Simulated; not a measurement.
**A ladder of methods for CH3ClF2Si (SMILES C[Si](F)(F)Cl)**

CH3ClF2Si: 8 atoms, total charge 0, spin state singlet. As SMILES, `C[Si](F)(F)Cl`. Geometry: optimised at B3LYP/def2-SVP.

Quantity: the adiabatic electron affinity (to the doublet anion, shapes relaxed at B3LYP/def2-SVP, no zero-point term), in eV. The values are calculated.

The electron affinity is E(neutral) − E(anion): positive where the electron is bound.

```json
{"level": "HF/def2-SVP", "kind": "Hartree–Fock", "program": "unnamed code", "value (eV)": "-1.33", "CPU time (all runs)": "2 s"}
{"level": "PBE/def2-SVP", "kind": "GGA", "program": "unnamed code", "value (eV)": "-0.77", "CPU time (all runs)": "5.2 s"}
{"level": "r2SCAN/def2-SVP", "kind": "meta-GGA", "program": "unnamed code", "value (eV)": "-0.73", "CPU time (all runs)": "12 s"}
{"level": "B3LYP/def2-SVP", "kind": "global hybrid", "program": "unnamed code", "value (eV)": "-0.75", "CPU time (all runs)": "6.9 s"}
{"level": "wB97M-V/def2-SVP", "kind": "range-separated hybrid", "program": "unnamed code", "value (eV)": "-1.02", "CPU time (all runs)": "30 s"}
{"level": "MP2/def2-SVP", "kind": "perturbation theory", "program": "unnamed code", "value (eV)": "-1.36", "CPU time (all runs)": "2.5 s"}
```

The values span -1.36 to -0.73 eV. Negative values mean that the anion is unbound at that level; they are set by how diffuse the basis is and aren't properties of the molecule, whose anion may well be bound. In so small a basis fixed costs decide the times, and correlated methods can beat functionals. Times are those of the runs behind each value, whatever else they computed, on shared processors: orders of magnitude only.

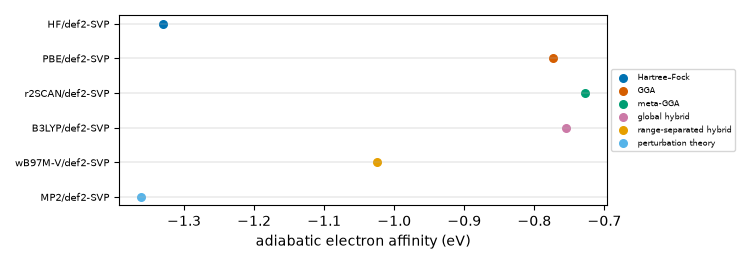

The values of the table, level by level.

Hardware used for the timed runs behind this: one thread of Arm Neoverse V2. The hosts were shared with other jobs. The program was a development build.
